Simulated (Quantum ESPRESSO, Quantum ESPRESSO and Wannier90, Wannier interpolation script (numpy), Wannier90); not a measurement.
# 2H MnSe2 monolayer: anomalous Hall and Nernst conductivities from Wannier functions

Aim: the intrinsic anomalous Hall and Nernst conductivities of 2H MnSe2 monolayer, and how far they are converged.

Method: PBE, plane waves, spinors with spin–orbit coupling; Wannier interpolation, in Quantum ESPRESSO and Wannier90.

### Step 1. Starting point

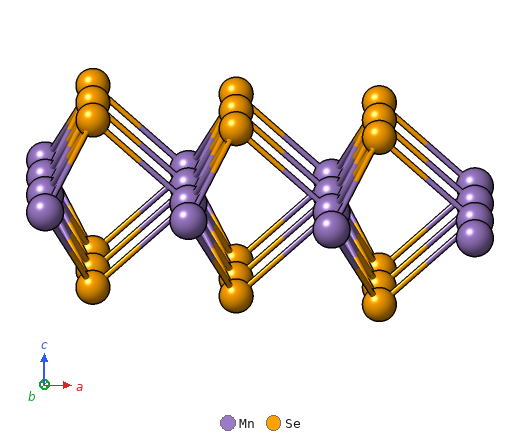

The starting structure, seen nearly edge on (manganese light purple, selenium orange). 3×3×1 cells are drawn. Bonds to atoms that aren't drawn are left out. Some periodic images of atoms are drawn too.

The cell holds 3 atoms: 1 Mn and 2 Se. Its edges and angles: a = 3.300 Å, b = 3.300 Å, c = 16.350 Å, α = 90.0°, β = 90.0°, γ = 120.0°. own sheet built from covalent radii, 13 A of vacuum; start for a relaxation. Vacuum lies along c.

 

### Step 2. Coarse relaxation

The built sheet is only a guess, so atoms and in-plane cell are relaxed first, cheaply: no spin–orbit coupling and a coarse mesh. The height of the cell is held.

Input file relax.in:

```
&control
  calculation = 'vc-relax', prefix = 'w', outdir = './tmp', pseudo_dir = './pseudo', forc_conv_thr = 2e-03, etot_conv_thr = 1e-5, nstep = 45
/
&system
  ibrav = 0, nat = 3, ntyp = 2
  ecutwfc = 86
  occupations = 'smearing', smearing = 'fd', degauss = 0.003675
  nspin = 2
  starting_magnetization(1) = 0.400
/
&electrons
  conv_thr = 1e-09, mixing_beta = 0.4, electron_maxstep = 100
/
&ions
/
&cell
  cell_dofree = '2Dxy', press_conv_thr = 2.0
/
CELL_PARAMETERS angstrom
 3.2996600000 0.0000000000 0.0000000000
 -1.6498300000 2.8575890000 0.0000000000
 0.0000000000 0.0000000000 16.3500000000
ATOMIC_SPECIES
 Mn 1.0 Mn.upf
 Se 1.0 Se.upf
ATOMIC_POSITIONS crystal
 Mn 0.0000000000 0.0000000000 0.5000000000
 Se 0.3333333300 0.6666666700 0.6025848200
 Se 0.3333333300 0.6666666700 0.3974151800
K_POINTS automatic
 6 6 1 0 0 0
```

Started as:

```bash
OMP_NUM_THREADS=1 mpirun -n 4 pw.x -nk 4 -in relax.in > relax.out
```

Log:

```text
[excerpt: banner, timings and solver notes left out]
Program PWSCF v.7.5 starts
     bravais-lattice index     =            0
     lattice parameter (alat)  =       6.2355  a.u.
     unit-cell volume          =    1040.3592 (a.u.)^3
     number of atoms/cell      =            3
     number of atomic types    =            2
     number of electrons       =        47.00
     number of Kohn-Sham states=           29
[...]
Called by *egterg:
     Called by h_psi:
                                        0.00s GPU  (    2907 calls)
     General routines
     Parallel routines
=------------------------------------------------------------------------------=
   JOB DONE.
=------------------------------------------------------------------------------=
=------------------------------------------------------------------------------=
   JOB DONE.
=------------------------------------------------------------------------------=
[key lines of the parts left out:]
!    total energy              =    -702.85663614 Ry
total magnetization       =     2.59 Bohr mag/cell
the Fermi energy is     1.0107 ev
convergence has been achieved in  17 iterations
```

Elapsed: 9.9 min, on 4 MPI ranks of Arm Neoverse V1, shared host; 39 min of CPU time.

Over 14 geometries the lattice constant goes from 3.300 to 3.388 Å and the thickness between the outer atoms from 3.35 to 3.04 Å; the total force ends at 0.0064 eV/Å.

### Step 3. Relaxation

A finer mesh and a tighter force limit finish the relaxation; a new start also renews the basis for the changed cell.

Input file relax.in:

```
&control
  calculation = 'vc-relax', prefix = 'w', outdir = './tmp', pseudo_dir = './pseudo', forc_conv_thr = 4e-04, etot_conv_thr = 1e-5, nstep = 45
/
&system
  ibrav = 0, nat = 3, ntyp = 2
  ecutwfc = 86
  occupations = 'smearing', smearing = 'fd', degauss = 0.003675
  nspin = 2
  starting_magnetization(1) = 0.400
/
&electrons
  conv_thr = 1e-09, mixing_beta = 0.4, electron_maxstep = 100
/
&ions
/
&cell
  cell_dofree = '2Dxy', press_conv_thr = 0.5
/
CELL_PARAMETERS angstrom
 3.3881897587 0.0000000000 0.0000000000
 -1.6940948794 2.9342584039 0.0000000000
 0.0000000000 0.0000000000 16.3500000000
ATOMIC_SPECIES
 Mn 1.0 Mn.upf
 Se 1.0 Se.upf
ATOMIC_POSITIONS crystal
 Mn 0.0000000000 0.0000000000 0.5000000000
 Se 0.3333333333 0.6666666667 0.5931076117
 Se 0.3333333333 0.6666666667 0.4068923883
K_POINTS automatic
 8 8 1 0 0 0
```

Log:

```text
[excerpt: banner, timings and solver notes left out]
[banner, memory and clock lines left out]
     bravais-lattice index     =            0
     lattice parameter (alat)  =       6.4028  a.u.
     unit-cell volume          =    1096.9339 (a.u.)^3
     number of atoms/cell      =            3
     number of atomic types    =            2
     number of electrons       =        47.00
[...]
-0.00000284  -0.00000000   0.00000000           -0.42       -0.00        0.00
  -0.00000000  -0.00000284   0.00000000           -0.00       -0.42        0.00
   0.00000000   0.00000000  -0.00000859            0.00        0.00       -1.26
     XML data file, charge density, pseudopotentials, collected wavefunctions
                                        0.00s GPU  (    2469 calls)
                                        0.00s GPU  (    2469 calls)
[key lines of the parts left out:]
!    total energy              =    -702.85668263 Ry
total magnetization       =     2.20 Bohr mag/cell
the Fermi energy is     1.1583 ev
convergence has been achieved in  16 iterations
```

It took 8.3 min on 4 MPI ranks; 33 min of CPU time.

Over 10 geometries the lattice constant goes from 3.388 to 3.354 Å and the thickness between the outer atoms from 3.04 to 3.04 Å; the total force ends at 7.0e-4 eV/Å.

### Step 4. Self-consistent run

Without spin–orbit coupling the anomalous Hall conductivity of a collinear magnet vanishes, so the run uses two-component states. It also sets the energy scale for the windows of the Wannier step. With the coupling on, the direction of the moments lowers the symmetry and decides which components may be finite.

Starting order: parallel moments, majority spin along (0.00, 0.00, 1.00).

Input file scf.in:

```
&control
  calculation = 'scf', prefix = 'w', outdir = './tmp', pseudo_dir = './pseudo'
/
&system
  ibrav = 0, nat = 3, ntyp = 2
  ecutwfc = 82
  occupations = 'smearing', smearing = 'fd', degauss = 0.003675
  nbnd = 59
  noncolin = .true., lspinorb = .true.
  starting_magnetization(1) = 0.400, angle1(1) = 0.0000, angle2(1) = 0.0000
/
&electrons
  conv_thr = 1e-09, mixing_beta = 0.4, mixing_mode = 'plain', electron_maxstep = 100
/
CELL_PARAMETERS angstrom
 3.35414873 0.00000000 0.00000000
 -1.67707437 2.90477801 0.00000000
 0.00000000 0.00000000 16.35000000
ATOMIC_SPECIES
 Mn 1.0 Mn.upf
 Se 1.0 Se.upf
ATOMIC_POSITIONS crystal
 Mn -0.00000000 -0.00000000 0.50000000
 Se 0.33333333 0.66666667 0.59297782
 Se 0.33333333 0.66666667 0.40702218
K_POINTS automatic
 7 7 1 0 0 0
```

Started as:

```bash
OMP_NUM_THREADS=1 mpirun -n 4 pw.x -nk 4 -in scf.in > scf.out
```

Log:

```text
[excerpt: banner, timings and solver notes left out]
[banner, memory and clock lines left out]
     bravais-lattice index     =            0
     lattice parameter (alat)  =       6.3384  a.u.
     unit-cell volume          =    1075.0029 (a.u.)^3
     number of atoms/cell      =            3
     number of atomic types    =            2
     number of electrons       =        47.00
     number of Kohn-Sham states=           59
     kinetic-energy cutoff     =      82.0000  Ry
     charge density cutoff     =     328.0000  Ry
     scf convergence threshold =      1.0E-09
     mixing beta               =       0.4000
     number of iterations used =            8  plain     mixing
     Exchange-correlation= PBE
                           (   1   4   3   4   0   0   0)
     Noncollinear calculation with spin-orbit
     celldm(1)=   6.338422  celldm(2)=   0.000000  celldm(3)=   0.000000
     celldm(4)=   0.000000  celldm(5)=   0.000000  celldm(6)=   0.000000
     crystal axes: (cart. coord. in units of alat)
               a(1) = (   1.000000   0.000000   0.000000 )
               a(2) = (  -0.500000   0.866025   0.000000 )
               a(3) = (   0.000000   0.000000   4.874560 )
     reciprocal axes: (cart. coord. in units 2 pi/alat)
               b(1) = (  1.000000  0.577350 -0.000000 )
               b(2) = (  0.000000  1.154701  0.000000 )
               b(3) = (  0.000000 -0.000000  0.205147 )
     PseudoPot. # 1 for Mn read from file:
     ./pseudo/Mn.upf
     Pseudo is Norm-conserving + core correction, Zval = 15.0
     Generated using ONCVPSP code by D. R. Hamann
     PseudoPot. # 2 for Se read from file:
     ./pseudo/Se.upf
     Pseudo is Norm-conserving + core correction, Zval = 16.0
     Generated using ONCVPSP code by D. R. Hamann
     atomic species   valence    mass     pseudopotential
     Mn               15.00     1.00000     Mn( 1.00)
     Se               16.00     1.00000     Se( 1.00)
     12 Sym. Ops. (no inversion) found
   Cartesian axes
     site n.     atom                  positions (alat units)
         1        Mn     tau(   1) = (   0.0000000   0.0000000   2.4372801  )
         2        Se     tau(   2) = (  -0.0000000   0.5773503   2.8905061  )
         3        Se     tau(   3) = (  -0.0000000   0.5773503   1.9840541  )
     number of k points=    12  Fermi-Dirac smearing, width (Ry)=  0.0037
                       cart. coord. in units 2pi/alat
        k(    1) = (   0.0000000   0.0000000   0.0000000), wk =   0.0204082
[... cut ...]
   -46.4529 -45.9077 -45.8810 -45.2082 -13.0695 -12.9611 -12.0033 -11.8529
    -3.9812  -3.6664  -3.1818  -2.6838  -2.3295  -2.0010  -1.8516  -1.7686
    -1.2265  -1.1114  -0.7941  -0.1853  -0.1164   0.6715   1.0995   1.2212
     1.2857   2.3905   2.6319   2.6902   2.8031   3.4726   6.2857   6.3436
     6.8917   6.9037   7.7803
          k =-0.1429 0.4124 0.0000 ( 13483 PWs)   bands (ev):
   -79.6431 -77.0668 -49.0320 -48.6225 -48.0792 -47.3991 -47.3986 -47.3770
   -47.3759 -47.3620 -47.3598 -47.3519 -47.3460 -46.5230 -46.5203 -46.4927
   -46.4865 -46.4812 -46.4809 -46.4637 -46.4600 -46.4587 -46.4585 -46.4561
   -46.4520 -45.9125 -45.8755 -45.2171 -12.4337 -12.3136 -11.5019 -11.3544
    -4.3193  -4.0739  -3.3450  -3.2676  -3.0223  -2.9785  -2.2395  -1.8669
    -1.6147  -1.3668  -1.2664  -0.7727  -0.3426  -0.0540   0.4080   1.1813
     1.7175   2.4930   2.5284   2.6540   2.7777   3.5518   6.2743   6.6640
     7.7300   7.8719   8.0057
          k =-0.1429 0.5774 0.0000 ( 13477 PWs)   bands (ev):
   -79.6428 -77.0665 -49.0340 -48.6227 -48.0818 -47.3990 -47.3981 -47.3768
   -47.3762 -47.3623 -47.3595 -47.3518 -47.3453 -46.5236 -46.5191 -46.4936
   -46.4866 -46.4809 -46.4807 -46.4637 -46.4601 -46.4586 -46.4582 -46.4563
   -46.4516 -45.9146 -45.8731 -45.2210 -12.0915 -11.9642 -11.2372 -11.0915
    -4.8258  -4.7091  -3.8483  -3.6634  -3.1173  -2.7114  -2.2904  -1.8479
    -1.7521  -1.6200  -1.1012  -1.0869  -0.4892  -0.4168   0.3628   1.2755
     1.9797   2.4142   2.5757   2.7251   3.1062   3.5525   5.3882   5.7985
     8.1756   8.5603   8.6744
          k =-0.2857 0.4949 0.0000 ( 13487 PWs)   bands (ev):
   -79.6428 -77.0664 -49.0345 -48.6228 -48.0831 -47.3987 -47.3979 -47.3767
   -47.3763 -47.3627 -47.3592 -47.3520 -47.3444 -46.5245 -46.5187 -46.4950
   -46.4857 -46.4810 -46.4806 -46.4638 -46.4603 -46.4584 -46.4580 -46.4567
   -46.4512 -45.9131 -45.8725 -45.2233 -12.0210 -11.8952 -11.1767 -11.0310
    -4.2768  -4.1550  -3.7888  -3.3482  -3.0768  -2.9063  -2.8732  -2.6156
    -2.3635  -2.3403  -1.2044  -1.1077  -0.6191  -0.4316   0.5483   1.4205
     1.4954   2.2966   2.6419   2.7515   2.9126   3.6262   5.9044   6.3312
     7.2198   7.5287   9.0135
     the Fermi energy is     1.1517 ev
!    total energy              =    -702.73804840 Ry
     estimated scf accuracy    <          3.7E-10 Ry
     smearing contrib. (-TS)   =      -0.00195126 Ry
     internal energy E=F+TS    =    -702.73609714 Ry
     The total energy is F=E-TS. E is the sum of the following terms:
     one-electron contribution =   -2462.76627183 Ry
     hartree contribution      =    1228.15472740 Ry
     xc contribution           =    -133.39430114 Ry
     ewald contribution        =     665.26974844 Ry
     total magnetization       =     0.00    -0.00     2.26 Bohr mag/cell
     absolute magnetization    =     3.06 Bohr mag/cell
     convergence has been achieved in  16 iterations
     XML data file, charge density, pseudopotentials, collected wavefunctions
                                        0.00s GPU  (     253 calls)
                                        0.00s GPU  (     253 calls)
```

The job ended after 2.8 min (4 MPI ranks; 11 min of CPU time).

Read from the output:

- Fermi energy: 1.152 eV
- magnetization: 0, 0, 2.26 μB
- absolute magnetization: 3.06 μB

Spin moment in the sphere by atom:

```tsv
atom	x (μB)	y (μB)	z (μB)	size
Mn1	0.00	0.00	2.50	2.50
Se2	0.00	0.00	-0.14	0.14
Se3	0.00	0.00	-0.14	0.14
```

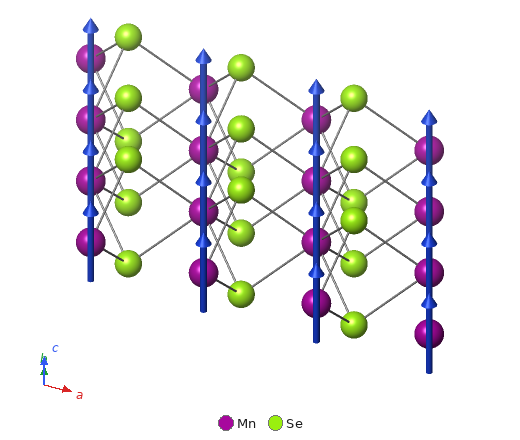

Spin moment in the sphere as arrows, the longest 2.50 μB. Bonds to atoms that aren't drawn are left out. 3×3×1 cells are drawn. Some periodic images of atoms are drawn too.

The run ends ferromagnetic, in the typed pattern.

### Step 5. Reference path

A path that lies mostly off the mesh serves as the test of the interpolation.

Input file bands.in:

```
&control
  calculation = 'bands', prefix = 'w', outdir = './tmp', pseudo_dir = './pseudo', verbosity = 'low'
/
&system
  ibrav = 0, nat = 3, ntyp = 2
  ecutwfc = 82
  occupations = 'smearing', smearing = 'fd', degauss = 0.003675
  nbnd = 59
  noncolin = .true., lspinorb = .true.
  starting_magnetization(1) = 0.400, angle1(1) = 0.0000, angle2(1) = 0.0000
/
&electrons
  conv_thr = 1e-09, mixing_beta = 0.4, mixing_mode = 'plain', electron_maxstep = 100, diago_full_acc = .true.
/
CELL_PARAMETERS angstrom
 3.35414873 0.00000000 0.00000000
 -1.67707437 2.90477801 0.00000000
 0.00000000 0.00000000 16.35000000
ATOMIC_SPECIES
 Mn 1.0 Mn.upf
 Se 1.0 Se.upf
ATOMIC_POSITIONS crystal
 Mn -0.00000000 -0.00000000 0.50000000
 Se 0.33333333 0.66666667 0.59297782
 Se 0.33333333 0.66666667 0.40702218
K_POINTS crystal_b
4
 0.00000000 0.00000000 0.00000000 10
 0.50000000 -0.00000000 0.00000000 10
 0.33333333 0.33333333 0.00000000 10
 0.00000000 0.00000000 0.00000000 10
```

Started as:

```bash
OMP_NUM_THREADS=1 mpirun -n 4 pw.x -nk 4 -in bands.in > bands.out
```

Log:

```text
[excerpt: banner, timings and solver notes left out]
[banner, memory and clock lines left out]
     bravais-lattice index     =            0
     lattice parameter (alat)  =       6.3384  a.u.
     unit-cell volume          =    1075.0029 (a.u.)^3
     number of atoms/cell      =            3
     number of atomic types    =            2
     number of electrons       =        47.00
     number of Kohn-Sham states=           59
     kinetic-energy cutoff     =      82.0000  Ry
     charge density cutoff     =     328.0000  Ry
     Exchange-correlation= PBE
[...]
-47.3739 -47.3612 -47.3605 -47.3523 -47.3497 -46.5255 -46.5203 -46.4892
   -46.4848 -46.4830 -46.4819 -46.4642 -46.4607 -46.4594 -46.4580 -46.4554
   -46.4540 -45.9006 -45.8883 -45.1974 -13.7272 -13.6299 -12.5299 -12.3769
    -4.6371  -4.3540  -2.1869  -2.1869  -1.4320  -1.3454  -0.8734  -0.7780
    -0.7169  -0.5561  -0.4812  -0.1334   0.0101   1.6389   2.4727   2.5970
     2.7296   2.9218   3.0003   3.2573   3.5174   3.6633   5.1511   5.2340
     5.8713   5.8865   6.3774
     XML data file, pseudopotentials, collected wavefunctions
                                        0.00s GPU  (     572 calls)
                                        0.00s GPU  (     572 calls)
```

Wall time 4.1 min (4 MPI ranks).

### Step 6. States on the Wannier mesh

This interface needs every point of a uniform mesh, without symmetry, and many empty states for the outer window.

Input file nscf.in:

```
&control
  calculation = 'nscf', prefix = 'w', outdir = './tmp', pseudo_dir = './pseudo', verbosity = 'low'
/
&system
  ibrav = 0, nat = 3, ntyp = 2
  ecutwfc = 82
  occupations = 'smearing', smearing = 'fd', degauss = 0.003675
  nbnd = 122
  noncolin = .true., lspinorb = .true.
  starting_magnetization(1) = 0.400, angle1(1) = 0.0000, angle2(1) = 0.0000
  nosym = .true., noinv = .true.
/
&electrons
  conv_thr = 1e-09, mixing_beta = 0.4, mixing_mode = 'plain', electron_maxstep = 100, diago_full_acc = .true.
/
CELL_PARAMETERS angstrom
 3.35414873 0.00000000 0.00000000
 -1.67707437 2.90477801 0.00000000
 0.00000000 0.00000000 16.35000000
ATOMIC_SPECIES
 Mn 1.0 Mn.upf
 Se 1.0 Se.upf
ATOMIC_POSITIONS crystal
 Mn -0.00000000 -0.00000000 0.50000000
 Se 0.33333333 0.66666667 0.59297782
 Se 0.33333333 0.66666667 0.40702218
K_POINTS crystal
25
 0.0000000000 0.0000000000 0.0000000000 0.04000000
 0.0000000000 0.2000000000 0.0000000000 0.04000000
 0.0000000000 0.4000000000 0.0000000000 0.04000000
 ... (the rest of the uniform mesh)
```

Started as:

```bash
OMP_NUM_THREADS=1 mpirun -n 4 pw.x -nk 4 -in nscf.in > nscf.out
```

Log:

```text
[excerpt: banner, timings and solver notes left out]
[banner, memory and clock lines left out]
     bravais-lattice index     =            0
     lattice parameter (alat)  =       6.3384  a.u.
     unit-cell volume          =    1075.0029 (a.u.)^3
     number of atoms/cell      =            3
     number of atomic types    =            2
     number of electrons       =        47.00
     number of Kohn-Sham states=          122
     kinetic-energy cutoff     =      82.0000  Ry
     charge density cutoff     =     328.0000  Ry
[...]
16.1050  16.1135  16.1239  16.1393  16.3315  16.3658  16.3787  16.3986
    17.7672  17.8379  18.4488  18.5138  18.5358  18.5730  19.2264  19.2536
    19.3720  19.4760  19.6256  19.6443  19.8792  20.0183  20.2851  20.4871
    21.7263  21.7583  21.7734  21.7984  22.1189  22.1330  22.7181  22.7346
    23.3468  23.4913
     the Fermi energy is     1.1383 ev
     (compare with:     1.1517 eV, computed in scf)
     XML data file, pseudopotentials, collected wavefunctions
                                        0.00s GPU  (     461 calls)
                                        0.00s GPU  (     461 calls)
```

Run time: 10 min. Hardware: 4 MPI ranks; 42 min of CPU time.

### Step 7. The interface to Wannier90

Overlaps between neighbouring points give spreads and the position operator; the spin matrices serve the spin current.

Input file pw2wan.in:

```
&inputpp
  outdir = './tmp', prefix = 'w', seedname = 'w'
  write_mmn = .true., write_amn = .true., write_spn = .true., spn_formatted = .true.
/
```

Started as:

```bash
OMP_NUM_THREADS=1 mpirun -n 4 pw2wannier90.x -in pw2wan.in > pw2wannier90.out
```

Log:

```text
[excerpt: banner, timings and solver notes left out]
[banner, memory and clock lines left out]
     Reading nscf_save data
     ./tmp/w.save/
     IMPORTANT: XC functional enforced from input :
     Exchange-correlation= PBE
                           (   1   4   3   4   0   0   0)
     Any further DFT definition will be discarded
     Please, verify this is what you really want
     Reading collected, re-writing distributed wavefunctions
      Spin CASE ( non-collinear )
  Wannier mode is: standalone
  -----------------
  *** Reading nnkp
  -----------------
[...]
0.000000    0.000000    2.437280  2  1  1    1.000000
[... cut ...]
  *** Compute  A projections
  Number of local k points =       25
  AMN calculated
  ---------------
  *** Compute  M
  ---------------
  Number of local k points =       25
  MMN calculated
  ------------------
  *** Compute  Spin
  ------------------
  Number of local k points =       25
  SPIN calculated
  *** Orbital terms are not computed
  *** SHC terms are not computed
  ----------------
  *** Write bands
  ----------------
  *** Plot info is not printed
  *** Parity info is not printed
  ------------
  *** Stop pp
  ------------
     Internal routines:
     Internal routines:
```

Elapsed: 60 s, on 4 MPI ranks; 4 min of CPU time.

[end of part 1 of 3]

[Logs and program files are shortened in this print: banners, set-up blocks, solver, clock and traceback lines can be left out without a mark of their own.]

[Logs are printed without paths, hosts, clocks, repeated set-up lines and the standing remarks that a program may print on its own settings, such as how far it seeks lower states.]

[Hosts, paths, dates, database ids (printed as entryN), source tags and the programs' standing remarks are cut or masked in the printed files.]

[Where a cell is said to come from a database of computed structures, the database is the Materials Project.]

[Lattice constants of own cells that a recipe calls measured were typed without a cited source.]
